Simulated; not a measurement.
# antimonene monolayer: electron bands in an electric field

Antimonene monolayer, a = 4.067 Å in the plane. A PBE calculation by the program (a plane-wave cutoff of 420 eV and 12 × 12 × 1 k-points). The field stands at right angles to the layer. Each panel has its zero at its own valence-band top.

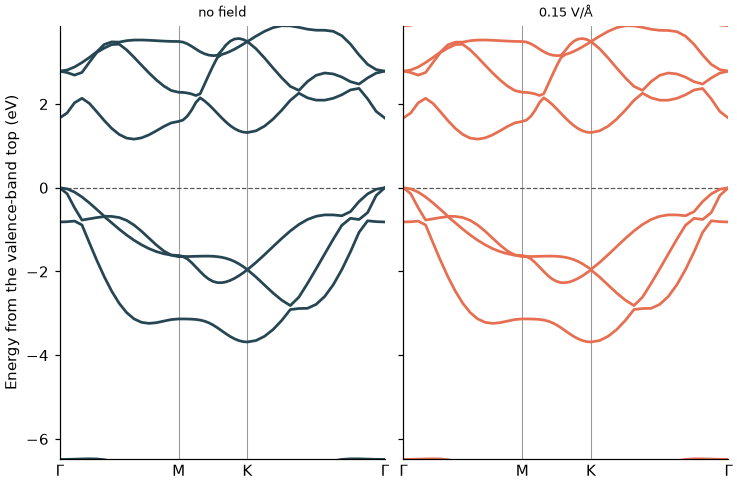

| field | gap on the path (eV) | smallest vertical gap (eV) | valence top | conduction bottom |
| --- | --- | --- | --- | --- |
| no field | 1.16 | 1.67 | Γ | between M and Γ (about 38 % of the way from M) |
| 0.15 V/Å | 1.16 | 1.66 | Γ | between M and Γ (about 38 % of the way from M) |

The gap on this path changes by less than 0.01 eV. PBE as a rule gives too small a gap, so the measured one is probably larger. Spin–orbit coupling is left out.

What the underlying runs cost (PBE-D3(BJ), Sb, 2 atoms, k-mesh 12×12×1, cutoff 420 eV), all on 2 threads of Arm Neoverse N1, shared host:

| run | wall time |
| --- | --- |
| SCF, bands and DOS | 28 s |
| SCF and bands | 18 s |
